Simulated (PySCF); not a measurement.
## In⁻: atomic calculation

- system: In⁻, configuration 1s2 2s2 2p6 3s2 3p6 3d10 4s2 4p6 4d10 5s2 5p2, multiplicity 3.
- method: unrestricted LDA, aug-cc-pV5Z-PP with ECP28, scalar-relativistic core potential (PySCF)

### Results in brief

```
                                                quantity                                        value
                                                 outcome  converged; a filled orbital lies above zero
total energy (valence electrons, under a core potential)                          −189.821289 hartree
                                                    ⟨S²⟩                                        2.001
                                                    ⟨L²⟩                                         2.00
                                          SCF iterations                                            8
                                                hardware                    1 CPU thread, shared host
                                                CPU time                        2 s (integrals apart)
```

### Notes

The highest filled orbital (5p, 1.06 eV) lies above zero. That is common for anions, where the functional's self-interaction leaves the outer electrons unbound; only the finite basis holds them, so such levels depend on it.

### Input file
```python
from pyscf import gto, scf, dft, mp, cc
mol = gto.M(atom="In 0 0 0", charge=-1, spin=2, symmetry="D2h",
            basis="aug-cc-pV5Z-PP",
            ecp="aug-cc-pV5Z-PP")
mf = dft.UKS(mol, xc="LDA,VWN")
mf.irrep_nelec = {'Ag': (4, 4), 'B1g': (1, 1), 'B2g': (1, 1), 'B3g': (1, 1), 'B1u': (2, 1), 'B2u': (2, 1), 'B3u': (1, 1)}
mf.kernel()
```

The script is an equivalent of what the driver set up; the driver started from orbitals of its own, so the log can be shorter than this script's would be, and it computed the properties (radii, ⟨L²⟩, response) afterwards. It held the occupations shell by shell, which the script's counts by irreducible representation don't always enforce.

### Output (extracts)
```
damping factor = 0
level_shift factor = 0
DIIS = <class 'pyscf.scf.diis.CDIIS'>
diis_start_cycle = 1
diis_space = 10
diis_damp = 0
SCF conv_tol = 1e-09
SCF conv_tol_grad = None
number electrons alpha = 12  beta = 10
XC functionals = LDA,VWN
    P. A. M. Dirac.,  Math. Proc. Cambridge Philos. Soc. 26, 376 (1930)
    F. Bloch.,  Z. Phys. 57, 545 (1929)
    S. H. Vosko, L. Wilk, and M. Nusair.,  Can. J. Phys. 58, 1200 (1980)
cycle= 1 E= -189.816359958668  delta_E= -0.0163  |g|= 0.155  |ddm|= 1.19
cycle= 2 E= -189.815133524039  delta_E= 0.00123  |g|= 0.172  |ddm|= 0.914
cycle= 3 E= -189.821285392799  delta_E= -0.00615  |g|= 0.00263  |ddm|= 0.509
cycle= 4 E= -189.821282199696  delta_E= 3.19e-06  |g|= 0.00184  |ddm|= 0.0244
cycle= 5 E= -189.821288513725  delta_E= -6.31e-06  |g|= 0.00052  |ddm|= 0.0238
cycle= 6 E= -189.821289299815  delta_E= -7.86e-07  |g|= 2.32e-05  |ddm|= 0.00504
cycle= 7 E= -189.821289301191  delta_E= -1.38e-09  |g|= 5.67e-06  |ddm|= 0.000368
cycle= 8 E= -189.821289301272  delta_E= -8.08e-11  |g|= 7.54e-07  |ddm|= 8.74e-05
converged SCF energy = -189.821289301272  <S^2> = 2.0007352  2S+1 = 3.0004901
```

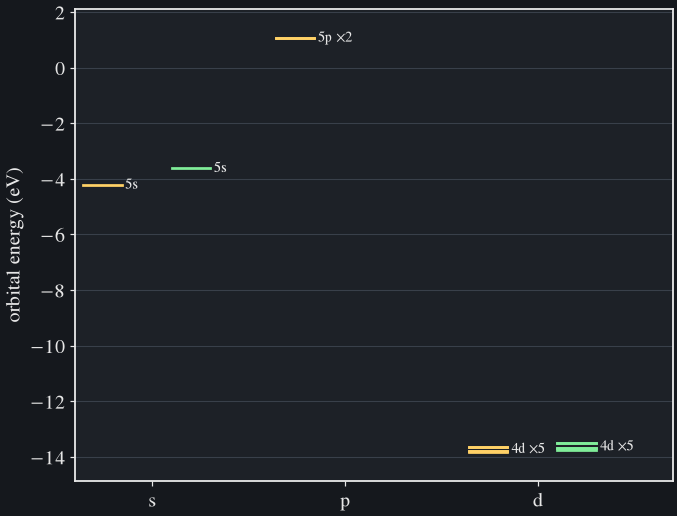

Orbital energies of the mean field, from the top down to −13.8 eV, by angular momentum, α spin at the left of each column and β at the right; ×n counts the orbitals under one label. The highest filled orbital is 5p α at 1.06 eV, the lowest empty one p α at 1.10 eV. A filled level above zero isn't a property of the atom (see the remarks).
